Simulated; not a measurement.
# CoSi₂/ZrO₂/CoSi₂, plane by plane

A film of ZrO₂ between CoSi₂ on both sides, with empty space beyond the electrodes. The picture shows the structure after relaxing the atoms with PBE.

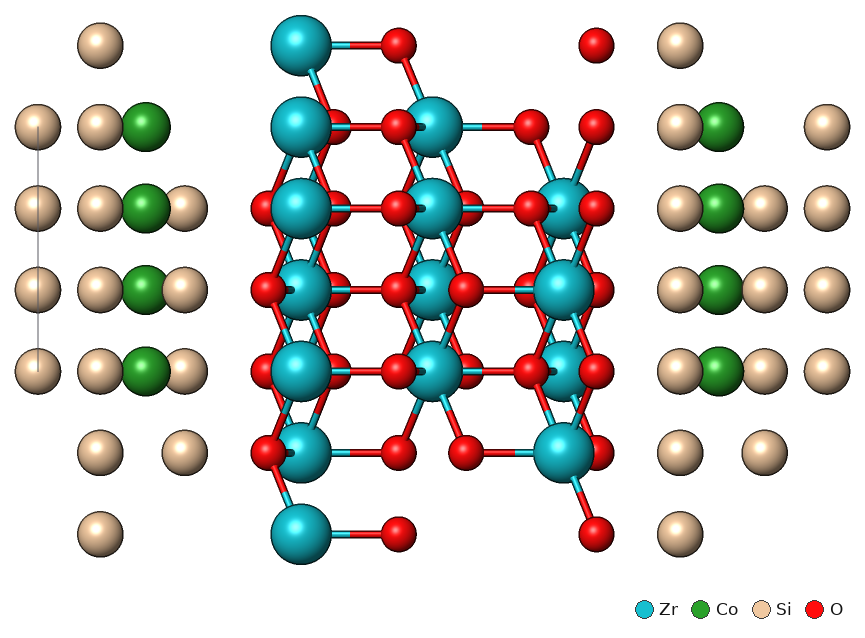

ZrO₂ has the fluorite structure here. Left to right the picture shows four planes of CoSi₂, nine planes that each hold Zr or O, and four planes of CoSi₂. From its first to its last plane the ZrO₂ film measures 7.29 Å. On both sides the electrode's nearest plane stands 1.86 Å away. To share one net in the plane, the materials are stretched (+) or compressed (−) along the interface: CoSi₂ by −4.5 %.

```
plane  atoms  distance to the next (Å)
    1   1 Si                      1.39
    2   1 Si                      1.01
    3   1 Co                      0.87
    4   1 Si                      1.86
    5    1 O                      0.73
    6   1 Zr                      0.72
    7    1 O                      1.45
    8    1 O                      0.75
    9   1 Zr                      0.75
   10    1 O                      1.45
   11    1 O                      0.72
   12   1 Zr                      0.73
   13    1 O                      1.86
   14   1 Si                      0.87
   15   1 Co                      1.01
   16   1 Si                      1.39
   17   1 Si
```

The run (relaxation of atoms, PBE, Zr3Co2Si6O6, 17 atoms, k-mesh 8×8×1, cutoff 420 eV) took 20 s on 8 threads of Arm Neoverse V2, shared host.
